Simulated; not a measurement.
# CH7AlN2: what the fields show

The calculation's input:

```
crystal:
  periodic: [false, false, false]
  atoms:
    - {symbol: Al, position_ang: [-0.061449, -0.837053, 1.069608]}
    - {symbol: N, position_ang: [1.615546, -1.066344, 0.103052]}
    - {symbol: N, position_ang: [-0.407189, 0.337911, -0.110664]}
    - {symbol: C, position_ang: [-1.310403, 1.308703, -0.626455]}
    - {symbol: H, position_ang: [0.976313, -0.238836, -0.433828]}
    - {symbol: H, position_ang: [-0.395642, -1.686272, 2.356901]}
    - {symbol: H, position_ang: [2.494418, -0.731426, 0.476079]}
    - {symbol: H, position_ang: [1.793786, -1.883798, -0.465936]}
    - {symbol: H, position_ang: [-1.601705, 1.082821, -1.663112]}
    - {symbol: H, position_ang: [-2.244643, 1.402377, -0.055216]}
    - {symbol: H, position_ang: [-0.859232, 2.311916, -0.650327]}
basis:
  gaussian: {orbitals: def2-TZVPP}
hamiltonian: {xc: pbe0, dispersion: d4}
output: {orbitals: {seedname: orbitals}}
```

Launched as:

```sh
dft run in.yaml --threads 4 --pin off --events-out ev --progress --plain --max-ram 9574MiB
```

A transition-state structure; geometry: PBE0-D4/def2-TZVP.

These are results of RKS PBE0-D4/def2-TZVPP, not measurements.

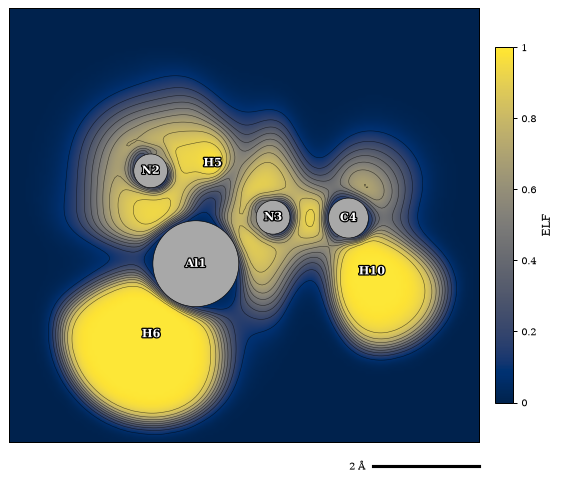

Figure 1. ELF on the plane of atoms N3, C4 and H10. Grey discs cover the atomic cores.

**What does the map show?**

The plane passes through Al, N, C and H nuclei.
C–N (1.42 Å): the ELF peaks at about 0.90 between the atoms: a shared electron pair.
Al–N (1.70 Å): the ELF peaks at about 0.85 in the valence shell of N, 0.6 Å from its nucleus, and is about 0.50 at the midpoint.
Al–N (1.95 Å): the ELF peaks at about 0.90 in the valence shell of N, 0.7 Å from its nucleus, and is about 0.65 at the midpoint.
C–H (1.10 Å): the ELF climbs to about 1 towards the hydrogen, as it does in any bond to H: an ordinary covalent bond to hydrogen.
Al–H (1.58 Å): the ELF climbs to about 1 towards the hydrogen.

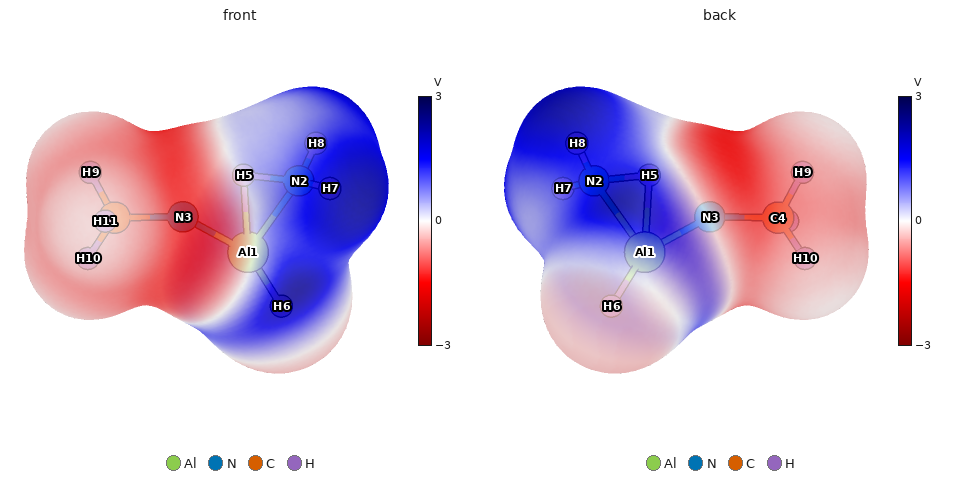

Figure 2. The electrostatic potential painted on the density surface at 0.002 e/bohr³, seen from the front and from behind; the colour scale runs from red (negative) to blue (positive).

**Which sites attract a positive test charge, and which a negative one?**

A positive charge is drawn to the negative regions and a negative charge to the positive ones. The most negative region (about −1.4 V) lies over N3, the most positive (about +2.3 V) over Al1, H7 and H8. N3 is a likely acceptor of a hydrogen bond.

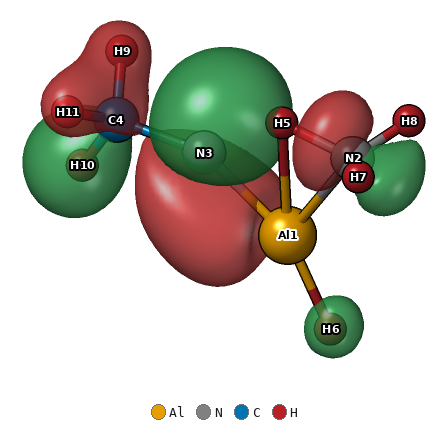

Figure 3. The HOMO−1 at ±0.1 Å⁻³ᐟ² (green and red are the two phases), seen at a tilt.

**What is the character of this orbital?**

It lies mainly on N3 (about 50 %), Al1 (about 10 %), C4 (about 10 %), N2 (about 10 %) and H10 (about 5 %). Its energy is −5.71 eV.

Run time: the PBE0-D4/def2-TZVPP run behind this (11 atoms in its input) took 2 s (wall time) on 4 threads of Arm Neoverse V1. The host was shared, so the time is rough. The program was a development build.
